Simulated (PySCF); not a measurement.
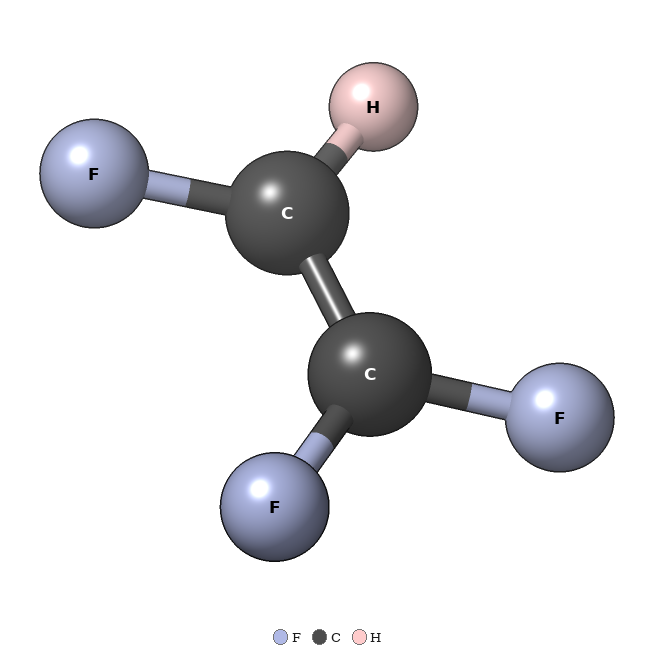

The geometry was computed by an optimisation with PBE0-D3(BJ)/def2-SVP. No frequency run is at hand to confirm it as a minimum. Program: PySCF 2.14.0.

Compare dipole (D), HOMO–LUMO gap (eV), HOMO energy (eV) at these levels: B3LYP/pcSseg-2; B97-D/pcSseg-2; BLYP/pcSseg-2; BP86/pcSseg-2; KT2/pcSseg-2; KT3/pcSseg-2; LDA/pcSseg-2; OPBE/pcSseg-2; PBE/pcSseg-2; PBE0/pcSseg-2; mPW1PW91/pcSseg-2.

```csv
level,dipole (D),HOMO–LUMO gap (eV),HOMO energy (eV)
B3LYP/pcSseg-2,1.24,7.52,−7.37
B97-D/pcSseg-2,1.13,5.68,−6.16
BLYP/pcSseg-2,1.14,5.58,−6.08
BP86/pcSseg-2,1.12,5.62,−6.26
KT2/pcSseg-2,1.13,5.72,−6.21
KT3/pcSseg-2,1.12,5.75,−6.24
LDA/pcSseg-2,1.17,5.55,−6.39
OPBE/pcSseg-2,1.07,5.73,−6.08
PBE/pcSseg-2,1.11,5.61,−6.16
PBE0/pcSseg-2,1.23,8.04,−7.56
mPW1PW91/pcSseg-2,1.24,8.05,−7.59
```

Cost: 11 timed runs behind this (inputs of 6 atoms) needed 9.3 to 16 s of wall time each (median 15 s), on one thread of Arm Neoverse V1. The hosts were shared with other jobs, which can slow a run.
